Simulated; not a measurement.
# Structure of LuBi

LuBi in the hexagonal space group P6₃/mmc; a = 5.153 Å and c = 5.999 Å. This is the relaxed structure, by LDA.

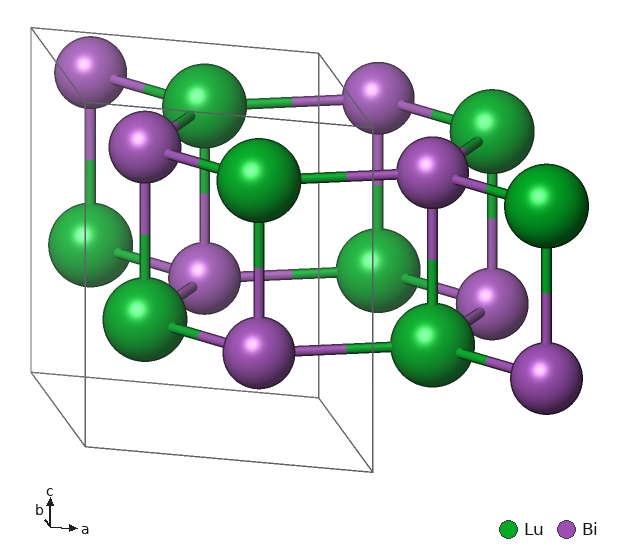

Thin lines mark the conventional cell.

Each Lu has five Bi neighbours, 2.98–3.00 Å away, at the corners of a trigonal bipyramid. Each Bi has five Lu neighbours, 2.98–3.00 Å away, at the corners of a trigonal bipyramid.

With 2 formula units in a cell of 137.9 Å³ the density is 9.24 g/cm³. The structure was constructed for the calculation and doesn't come from an experiment.

Cost of the run (cell relaxation, LDA, LuBi, 4 atoms, k-mesh 9×9×8, cutoff 420 eV): 54 s of wall time on 2 threads of Arm Neoverse V2, shared host.
